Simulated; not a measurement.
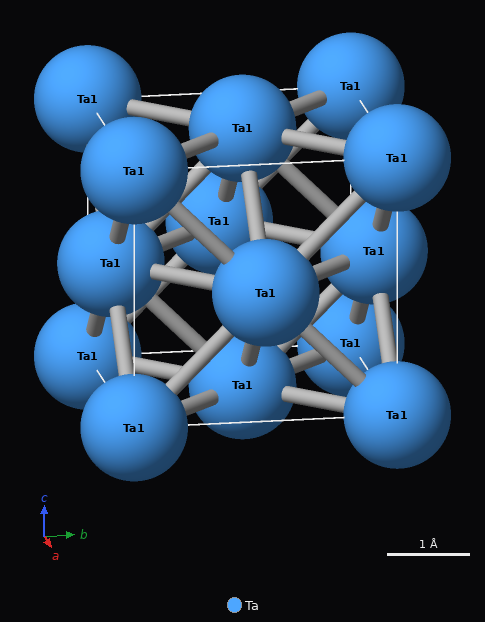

Fig. 1: The structure as given in the input (ball-and-stick view of the cell 4 times as large as that of the calculation, set on its symmetry axes, seen slightly off an axis; atoms are numbered from 1 in the order of the input). An atom can appear more than once, as a periodic image. Near neighbours in the periodic cell (some may lie outside the picture): Ta has 12 Ta at 2.33 Å.

Single-point calculation, with input and output: Ta

Ta (Fm-3m, 1 atom in the cell), set up with DFT, LDA, plane waves, norm-conserving potentials.

The input
```yaml
crystal:
  lattice:
    - [0.0, 1.6440566258, 1.6440566258]
    - [1.6440566258, 0.0, 1.6440566258]
    - [1.6440566258, 1.6440566258, 0.0]
  atoms:
    - { symbol: Ta, position: [0.0, 0.0, 0.0], spin: 2.0 }
kpoints:
  mp_grid: { grid: [16, 16, 16] }
scf:
  occupations: { method: fermi_dirac, width: 0.1 }
  max_iter: 50
hamiltonian:
  xc: lda
  pseudopotentials: { kind: nc }
output:
  forces: true
  stress: true
  eigenvalues: true
```

Launch command:
```bash
dft run input.yaml --threads 1 --pin off --max-ram 2048MiB --backend cpu --events-out ev --progress --plain --runs-dir out
```

Log
```
Error: inconsistent input (magnetization.spin_polarized): false but per-atom `spin:`, `per_species`, `initial_magnetization`, `magnetic_field`, or `spin_locking` is set
```

What the run reported

```json
{"quantity": "outcome", "value": "refused by the program"}
{"quantity": "space group (tolerance 0.01 Å)", "value": "Fm-3m (225)"}
{"quantity": "hardware", "value": "1 thread of Arm Neoverse V2, 112 GiB of memory available, shared host"}
```

What went wrong

The input was spoiled on purpose: a moment without spin polarisation (`magnetization` and `crystal.atoms[0].spin`). The program refused the input: “inconsistent input (magnetization.spin_polarized): false but per-atom `spin:`, `per_species`, `initial_magnetization`, `magnetic_field`, or `spin_locking` is set”

The run behind this lasted 0.02 s of wall time on one thread of Arm Neoverse V2. The machine was shared, and the program was a development build.
